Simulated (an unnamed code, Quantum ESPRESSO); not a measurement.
**HoHg (Pm-3m): electron-phonon coupling**

Wanted: the coupling constant λ of HoHg (Pm-3m) at ambient pressure.

Program: Quantum ESPRESSO 7.5. Level of theory: DFT PBEsol, scalar-relativistic, plane waves, PseudoDojo norm-conserving, 4f in core pseudopotentials. Results are calculated unless marked as measured.

## Step 1: Set-up

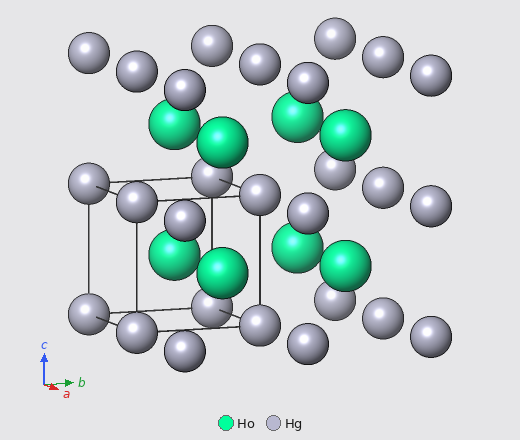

Start, viewed slightly off an axis; holmium green, mercury light grey. 2×2×2 cells are drawn. Some periodic images of atoms are drawn too.

## Step 2: A probe with smearing

Before anything dear is run, a loose run with smearing shows whether this is a metal and how far the cell is from rest.

probe.in

```
 &control
    calculation='scf',
    prefix='x',
    outdir='./tmp',
    pseudo_dir='./pseudo',
    tprnfor=.true.,
    tstress=.true.,
    verbosity='high',
 /
 &system
    ibrav=1,
    celldm(1)=6.88994145,
    nat=2,
    ntyp=2,
    ecutwfc=58.0,
    input_dft='pbesol',
    occupations='smearing',
    smearing='gaussian',
    degauss=0.01,
 /
 &electrons
    conv_thr=1.0d-07,
    mixing_beta=0.7,
    electron_maxstep=100,
 /
ATOMIC_SPECIES
 Ho    164.9303  Ho.upf
 Hg    200.5920  Hg.upf
ATOMIC_POSITIONS crystal
 Ho     0.500000000   0.500000000   0.500000000
 Hg     0.000000000   0.000000000   0.000000000
K_POINTS automatic
 6 6 6 0 0 0
```

Started as:

```
> OMP_NUM_THREADS=1 mpirun -n 4 pw.x -nk 4 -in probe.in > probe.out
```

The program printed:

```text
[banners, grids, parts of the stress and lines that vanish by symmetry left out]
Program PWSCF v.7.5
     IMPORTANT: XC functional enforced from input :
     Exchange-correlation= PBESOL
                           (   1   4  10   8   0   0   0)
[...]
kinetic-energy cutoff     =      58.0000  Ry
     charge density cutoff     =     232.0000  Ry
     scf convergence threshold =      1.0E-07
[...]
Exchange-correlation= PBESOL
                           (   1   4  10   8   0   0   0)
[...]
48 Sym. Ops., with inversion, found
[...]
(     0          1          0      )
                  (     0          0          1      )
[...]
(  0.0000000  1.0000000  0.0000000 )
                  (  0.0000000  0.0000000  1.0000000 )
[...]
(     0         -1          0      )
[...]
(  0.0000000 -1.0000000  0.0000000 )
[...]
(     0          0          1      )
                  (     1          0          0      )
[...]
( -1.0000000  0.0000000  0.0000000 )
                  (  0.0000000  1.0000000  0.0000000 )
[...]
number of k points=    20  Gaussian smearing, width (Ry)=  0.0100
[...]
End of self-consistent calculation
[...]
the Fermi energy is    14.4829 ev
!    total energy              =    -421.29680506 Ry
[...]
convergence has been achieved in   7 iterations
[...]
atom    1 type  1   force =     0.00000000    0.00000000    0.00000000
     atom    2 type  2   force =     0.00000000    0.00000000    0.00000000
[...]
Total force =     0.000000     Total SCF correction =     0.000000
[...]
total   stress  (Ry/bohr**3)                   (kbar)     P=      -11.32
[...]
XML data file, charge density, pseudopotentials, collected wavefunctions

   JOB DONE.
```

Run time: 3.9 s. Hardware: 4 MPI ranks of Arm Neoverse V2, shared host; 14 s of CPU time.

Read from the output:

- volume per atom: 24.23 Å³
- pressure: -1.132 GPa
- gap on the k-mesh: 0 eV

No gap opens on this mesh, so smearing is kept; the start stands at -1.1 GPa.

## Step 3: Relaxation

Frequencies change by per cents with a per cent of volume, so the structure is first brought to rest at this level of theory.

relax.in

```
 &control
    calculation='vc-relax',
    prefix='x',
    outdir='./tmp',
    pseudo_dir='./pseudo',
    tprnfor=.true.,
    tstress=.true.,
    forc_conv_thr=2.0d-05,
    etot_conv_thr=1.0d-07,
    nstep=40,
 /
 &system
    ibrav=1,
    celldm(1)=6.88994145,
    nat=2,
    ntyp=2,
    ecutwfc=58.0,
    input_dft='pbesol',
    occupations='smearing',
    smearing='gaussian',
    degauss=0.02,
 /
 &electrons
    conv_thr=1.0d-11,
    mixing_beta=0.7,
    electron_maxstep=100,
 /
 &ions
 /
 &cell
    press_conv_thr=0.2,
 /
ATOMIC_SPECIES
 Ho    164.9303  Ho.upf
 Hg    200.5920  Hg.upf
ATOMIC_POSITIONS crystal
 Ho     0.500000000   0.500000000   0.500000000
 Hg     0.000000000   0.000000000   0.000000000
K_POINTS automatic
 8 8 8 0 0 0
```

Started as:

```
> OMP_NUM_THREADS=1 mpirun -n 4 pw.x -nk 4 -in relax.in > relax.out
```

The program printed:

```text
[banners, grids, parts of the stress and lines that vanish by symmetry left out]
[banner, memory and clock lines left out]
Program PWSCF v.7.5

[...]
Exchange-correlation= PBESOL
                           (   1   4  10   8   0   0   0)
[...]
kinetic-energy cutoff     =      58.0000  Ry
     charge density cutoff     =     232.0000  Ry
     scf convergence threshold =      1.0E-11
[...]
energy convergence thresh.=      1.0E-07
     force convergence thresh. =      2.0E-05
     press convergence thresh. =      2.0E-01
     Exchange-correlation= PBESOL
                           (   1   4  10   8   0   0   0)
[...]
48 Sym. Ops., with inversion, found
[...]
number of k points=    35  Gaussian smearing, width (Ry)=  0.0200
[...]
End of self-consistent calculation
[...]
the Fermi energy is    14.3991 ev
!    total energy              =    -421.29837171 Ry
[...]
convergence has been achieved in  10 iterations
[...]
atom    1 type  1   force =     0.00000000    0.00000000    0.00000000
     atom    2 type  2   force =     0.00000000    0.00000000    0.00000000
     Total force =     0.000000     Total SCF correction =     0.000000
[...]
total   stress  (Ry/bohr**3)                   (kbar)     P=       -9.76
[...]
number of bfgs steps    =   0
[...]
CELL_PARAMETERS (alat=  6.88994145)
[...]
ATOMIC_POSITIONS (crystal)
Ho               0.5000000000        0.5000000000        0.5000000000
Hg               0.0000000000        0.0000000000        0.0000000000
[...]
New effective cutoffs (rho, wfc):  231.96   58.17
[...]
End of self-consistent calculation
[...]
the Fermi energy is    14.4845 ev
!    total energy              =    -421.29845746 Ry
[...]
convergence has been achieved in   6 iterations
[...]
atom    1 type  1   force =     0.00000000    0.00000000    0.00000000
     atom    2 type  2   force =     0.00000000    0.00000000    0.00000000
     Total force =     0.000000     Total SCF correction =     0.000000
[...]
total   stress  (Ry/bohr**3)                   (kbar)     P=       -5.75
[...]
number of bfgs steps    =   1
[...]
CELL_PARAMETERS (alat=  6.88994145)
[...]
ATOMIC_POSITIONS (crystal)
Ho               0.5000000000        0.5000000000        0.5000000000
Hg               0.0000000000        0.0000000000        0.0000000000
[...]
New effective cutoffs (rho, wfc):  233.06   58.45
[...]
End of self-consistent calculation
[...]
the Fermi energy is    14.6072 ev
!    total energy              =    -421.29850208 Ry
[...]
convergence has been achieved in   7 iterations
[...]
atom    1 type  1   force =     0.00000000    0.00000000    0.00000000
     atom    2 type  2   force =     0.00000000    0.00000000    0.00000000
     Total force =     0.000000     Total SCF correction =     0.000000
[...]
total   stress  (Ry/bohr**3)                   (kbar)     P=        0.09
[...]
number of bfgs steps    =   2
[...]
CELL_PARAMETERS (alat=  6.88994145)
[...]
ATOMIC_POSITIONS (crystal)
Ho               0.5000000000        0.5000000000        0.5000000000
Hg               0.0000000000        0.0000000000        0.0000000000
[...]
New effective cutoffs (rho, wfc):  233.05   58.44
[...]
End of self-consistent calculation
[...]
the Fermi energy is    14.6052 ev
!    total energy              =    -421.29850210 Ry
[...]
convergence has been achieved in   5 iterations
[...]
atom    1 type  1   force =     0.00000000    0.00000000    0.00000000
     atom    2 type  2   force =     0.00000000    0.00000000    0.00000000
     Total force =     0.000000     Total SCF correction =     0.000000
[...]
total   stress  (Ry/bohr**3)                   (kbar)     P=       -0.00
[...]
bfgs converged in   4 scf cycles and   3 bfgs steps
[...]
End of BFGS Geometry Optimization
     Final enthalpy           =    -421.2985020959 Ry
     File ./tmp/x.bfgs deleted, as requested
[...]
CELL_PARAMETERS (alat=  6.88994145)
[...]
ATOMIC_POSITIONS (crystal)
Ho               0.5000000000        0.5000000000        0.5000000000
Hg               0.0000000000        0.0000000000        0.0000000000
[...]
Final scf calculation at the relaxed structure.
[...]
kinetic-energy cutoff     =      58.0000  Ry
     charge density cutoff     =     232.0000  Ry
     scf convergence threshold =      1.0E-13
[...]
press convergence thresh. =      2.0E-01
     Exchange-correlation= PBESOL
                           (   1   4  10   8   0   0   0)
[...]
48 Sym. Ops., with inversion, found
[...]
number of k points=    35  Gaussian smearing, width (Ry)=  0.0200
[...]
End of self-consistent calculation
[...]
the Fermi energy is    14.6052 ev
!    total energy              =    -421.29840851 Ry
[...]
convergence has been achieved in  11 iterations
[...]
atom    1 type  1   force =     0.00000000    0.00000000    0.00000000
     atom    2 type  2   force =     0.00000000    0.00000000    0.00000000
     Total force =     0.000000     Total SCF correction =     0.000000
[...]
total   stress  (Ry/bohr**3)                   (kbar)     P=       -0.49
[...]
XML data file, charge density, pseudopotentials, collected wavefunctions
```

Run time: 26 s. Hardware: 4 MPI ranks.

Step by step:

| step | energy less that of the first step (eV) | largest force (eV/Å) | pressure (GPa) | volume (Å³) |
| --- | --- | --- | --- | --- |
| 1 | 0.0000 | 0.0000 | -0.98 | 48.47 |
| 2 | -0.0012 | 0.0000 | -0.57 | 48.23 |
| 3 | -0.0018 | 0.0000 | 0.01 | 47.89 |
| 4 | -0.0018 | 0.0000 | 0.00 | 47.89 |
| 5 | -0.0005 | 0.0000 | -0.05 | 47.89 |

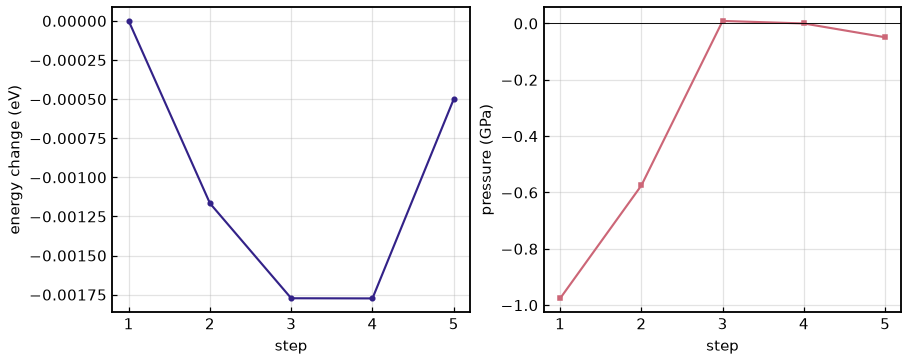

Energy and pressure along the relaxation.

```
conventional cell, symmetrised  before  after  change
                         a (Å)   3.646  3.631  -0.4 %
                         b (Å)   3.646  3.631  -0.4 %
                         c (Å)   3.646  3.631  -0.4 %
              volume (Å³/atom)   24.23  23.95  -1.2 %
```

Final coordinates:

```xyz
2
Lattice="3.6315 0.0000 0.0000 0.0000 3.6315 0.0000 0.0000 0.0000 3.6315" Properties=species:S:1:pos:R:3 pbc="T T T"
Ho    1.8157    1.8157    1.8157
Hg    0.0000    0.0000    0.0000
```

The last row of the table of steps is pw.x's closing run on a basis chosen anew for the final cell, so its energy can jump.

This step gave:

```
volume per atom : 23.95 Å³
pressure        : -0.04900 GPa
```

The volume changes by -1.2 % from the cell with which this run began.

## Step 4: Ground state

Perturbation theory inherits every error of the wavefunctions, so the threshold is set near the limit of the arithmetic. Smearing stays on, as the first look found no gap above 0.3 eV.

scf.in

```
 &control
    calculation='scf',
    prefix='x',
    outdir='./tmp',
    pseudo_dir='./pseudo',
    tprnfor=.true.,
    tstress=.true.,
 /
 &system
    ibrav=1,
    celldm(1)=6.86249202,
    nat=2,
    ntyp=2,
    ecutwfc=58.0,
    input_dft='pbesol',
    occupations='smearing',
    smearing='gaussian',
    degauss=0.02,
 /
 &electrons
    conv_thr=1.0d-12,
    mixing_beta=0.7,
    electron_maxstep=100,
 /
ATOMIC_SPECIES
 Ho    164.9303  Ho.upf
 Hg    200.5920  Hg.upf
ATOMIC_POSITIONS crystal
 Ho     0.500000000   0.500000000   0.500000000
 Hg     0.000000000   0.000000000   0.000000000
K_POINTS automatic
 8 8 8 0 0 0
```

Started as:

```
> OMP_NUM_THREADS=1 mpirun -n 4 pw.x -nk 4 -in scf.in > scf.out
```

The program printed:

```text
[banners, grids, parts of the stress and lines that vanish by symmetry left out]
[banner, memory and clock lines left out]
Program PWSCF v.7.5

[...]
Exchange-correlation= PBESOL
                           (   1   4  10   8   0   0   0)
[...]
kinetic-energy cutoff     =      58.0000  Ry
     charge density cutoff     =     232.0000  Ry
     scf convergence threshold =      1.0E-12
[...]
Exchange-correlation= PBESOL
                           (   1   4  10   8   0   0   0)
[...]
48 Sym. Ops., with inversion, found
[...]
number of k points=    35  Gaussian smearing, width (Ry)=  0.0200
[...]
End of self-consistent calculation
[...]
the Fermi energy is    14.6052 ev
!    total energy              =    -421.29840851 Ry
[...]
convergence has been achieved in  10 iterations
[...]
atom    1 type  1   force =     0.00000000    0.00000000    0.00000000
     atom    2 type  2   force =     0.00000000    0.00000000    0.00000000
     Total force =     0.000000     Total SCF correction =     0.000000
[...]
total   stress  (Ry/bohr**3)                   (kbar)     P=       -0.49
[...]
XML data file, charge density, pseudopotentials, collected wavefunctions
```

The job ended after 7 s (4 MPI ranks).

The cell stands at -0.049 GPa, close enough for phonons.

## Step 5: Levels on a dense mesh

The coupling is a sum over pairs of states at the Fermi level and needs a much denser mesh than the density does.

scf_fit.in, as its differences from scf.in of step 4:

```diff
@@ -18,5 +18,6 @@
     degauss=0.02,
+    la2F=.true.,
  /
  &electrons
-    conv_thr=1.0d-12,
+    conv_thr=1.0d-10,
     mixing_beta=0.7,
@@ -31,2 +32,2 @@
 K_POINTS automatic
- 8 8 8 0 0 0
+ 16 16 16 0 0 0
```

Started as:

```
> OMP_NUM_THREADS=1 mpirun -n 4 pw.x -nk 4 -in scf_fit.in > scf_fit.out
```

The program printed:

```text
[banners, grids, parts of the stress and lines that vanish by symmetry left out]
[banner, memory and clock lines left out]
Program PWSCF v.7.5

[...]
Exchange-correlation= PBESOL
                           (   1   4  10   8   0   0   0)
[...]
kinetic-energy cutoff     =      58.0000  Ry
     charge density cutoff     =     232.0000  Ry
     scf convergence threshold =      1.0E-10
[...]
Exchange-correlation= PBESOL
                           (   1   4  10   8   0   0   0)
[...]
48 Sym. Ops., with inversion, found
[...]
number of k points=   165  Gaussian smearing, width (Ry)=  0.0200
[...]
End of self-consistent calculation
[...]
the Fermi energy is    14.6036 ev
!    total energy              =    -421.29842444 Ry
[...]
convergence has been achieved in  10 iterations
[...]
atom    1 type  1   force =     0.00000000    0.00000000    0.00000000
     atom    2 type  2   force =     0.00000000    0.00000000    0.00000000
     Total force =     0.000000     Total SCF correction =     0.000000
[...]
total   stress  (Ry/bohr**3)                   (kbar)     P=       -0.60
[...]
XML data file, charge density, pseudopotentials, collected wavefunctions
```

Run time: 28 s. Hardware: 4 MPI ranks; 1.9 min of CPU time.

Numbers from this step:

```yaml
pressure: -0.06 GPa
```

## Step 6: Ground state

The run on the dense mesh left its levels for the electron-phonon sums; ph.x needs the ground state on the coarse mesh, so pw.x runs once more in the same folder.

scf.in is that of step 4.

Started as:

```
> OMP_NUM_THREADS=1 mpirun -n 4 pw.x -nk 4 -in scf.in > scf.out
```

The program printed:

```text
[banners, grids, parts of the stress and lines that vanish by symmetry left out]
[banner, memory and clock lines left out]
Program PWSCF v.7.5

[...]
Exchange-correlation= PBESOL
                           (   1   4  10   8   0   0   0)
[...]
kinetic-energy cutoff     =      58.0000  Ry
     charge density cutoff     =     232.0000  Ry
     scf convergence threshold =      1.0E-12
[...]
Exchange-correlation= PBESOL
                           (   1   4  10   8   0   0   0)
[...]
48 Sym. Ops., with inversion, found
[...]
number of k points=    35  Gaussian smearing, width (Ry)=  0.0200
[...]
End of self-consistent calculation
[...]
the Fermi energy is    14.6052 ev
!    total energy              =    -421.29840851 Ry
[...]
convergence has been achieved in  10 iterations
[...]
atom    1 type  1   force =     0.00000000    0.00000000    0.00000000
     atom    2 type  2   force =     0.00000000    0.00000000    0.00000000
     Total force =     0.000000     Total SCF correction =     0.000000
[...]
total   stress  (Ry/bohr**3)                   (kbar)     P=       -0.49
[...]
XML data file, charge density, pseudopotentials, collected wavefunctions
```

The job ended after 7.1 s (4 MPI ranks).

This step gave:

- pressure: -0.04900 GPa

(Continued in part 2 of 4.)

[Host names and launcher messages were left out of these logs when they were recorded.]

[Logs are printed without paths, hosts, clocks, repeated set-up lines and the standing remarks that a program may print on its own settings, such as how far it seeks lower states.]

[Hosts, paths, dates, database ids (printed as entryN), source tags and the programs' standing remarks are cut or masked in the printed files.]
